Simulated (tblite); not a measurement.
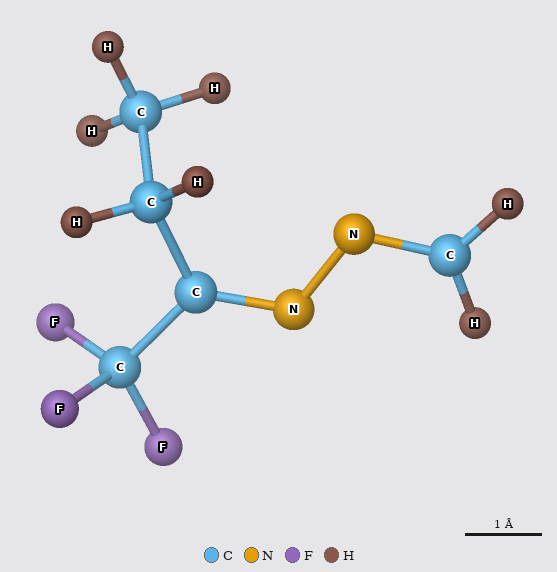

C5H7F3N2, before the relaxation. Style: ball-and-stick. Shown at a tilt.

Level of theory: GFN2-xTB geometry optimisation, gas phase in tblite 0.8.0.

```xyz
17

C     3.0952    0.2169   -0.0154
N     1.8200    0.4555    0.1194
N     1.1148   -0.7408    0.1382
C    -0.1843   -0.5739    0.2611
C    -0.8733    0.7665    0.4072
C    -1.1590    1.3662   -0.9692
C    -1.0953   -1.7912    0.2722
F    -0.4353   -2.9734    0.1336
F    -1.7969   -1.8914    1.4387
F    -2.0244   -1.7420   -0.7188
H     3.5028   -0.7977   -0.1182
H     3.7943    1.0562   -0.0379
H    -0.2665    1.4518    1.0094
H    -1.8103    0.6304    0.9389
H    -0.2322    1.5377   -1.5268
H    -1.7946    0.7080   -1.5508
H    -1.6620    2.3332   -0.8587
```

What does the optimiser find from here?

H11 moves most after the best rigid fit: 1.66 Å. By element the largest moves are H 1.66 Å, N 0.83 Å, C 0.19 Å, F 0.10 Å. Some distances before and after: N2–N3 1.389 → 1.259 Å, C1–N2 1.304 → 1.258 Å, N3–C4 1.316 → 1.270 Å, C7–F8 1.361 → 1.334 Å. Among the angles between lasting bonds that change: C1–N2–N3 109.9° → 134.1°, N2–N3–C4 113.2° → 132.2°, N3–C4–C7 119.4° → 116.2°. Among other motions, groups turn about N2–N3 by about 75°. After 108 geometry steps the energy has fallen by 18.0 kcal/mol. Cost: 0.59 s on 1 thread of Arm Neoverse V2, on a shared host.

Final geometry:

```xyz
17

C     2.9626    0.3384   -0.0803
N     2.0528   -0.1595    0.6320
N     1.0407   -0.8693    0.3918
C    -0.2012   -0.6056    0.3740
C    -0.8290    0.7616    0.3881
C    -1.0374    1.2990   -1.0310
C    -1.1311   -1.7874    0.3292
F    -0.4981   -2.9565    0.2159
F    -1.8960   -1.8642    1.4378
F    -1.9973   -1.7145   -0.7001
H     2.9380    0.3641   -1.1659
H     3.8145    0.7608    0.4248
H    -0.1684    1.4332    0.9421
H    -1.7894    0.7090    0.9038
H    -0.0897    1.3511   -1.5626
H    -1.7120    0.6550   -1.5888
H    -1.4659    2.2970   -0.9877
```

After the run, drawn alike:

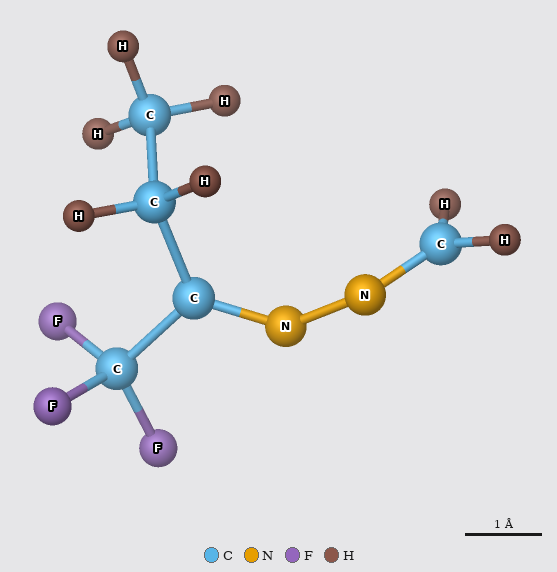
